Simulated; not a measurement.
# Electron transmission: disilanedithiol between two Au chains

The transmission of disilanedithiol between two Au chains, at zero bias (PBE). The grey steps count the channels that the perfect lead has open at each energy, the most that could pass. Where they leave the plot they lie above its upper end. Spin–orbit coupling is left out. Both spins are treated alike.

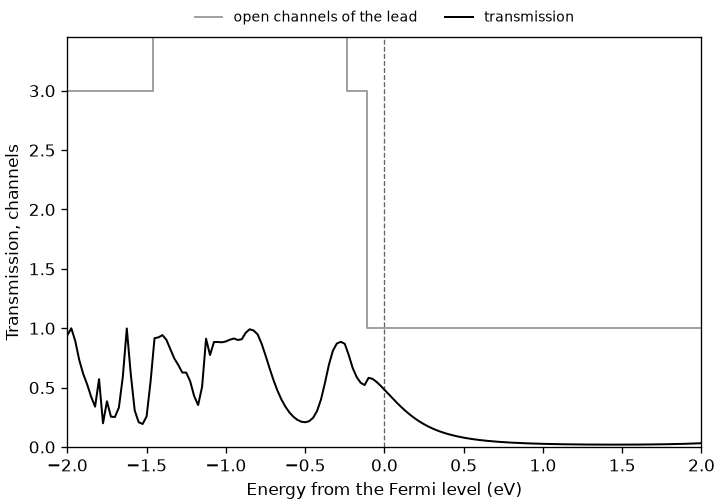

At the Fermi level the lead offers one channel for each spin, of which 0.483 gets through. That makes a conductance of 0.483 G₀ (G₀ = 2e²/h). Within this window the smallest share passes near 1.4 eV: 0.020 of one channel. Semilocal functionals put molecular levels too close to the Fermi level, which as a rule makes such conductances too large.

Unless a measurement is named, the values are calculated.

The run (SCF and transmission, PBE, SiH2Au6S, 20 atoms, k-mesh 1×1×2, cutoff 420 eV) took 2.7 h on 4 threads of Intel Xeon 6975P-C (Granite Rapids), shared host.
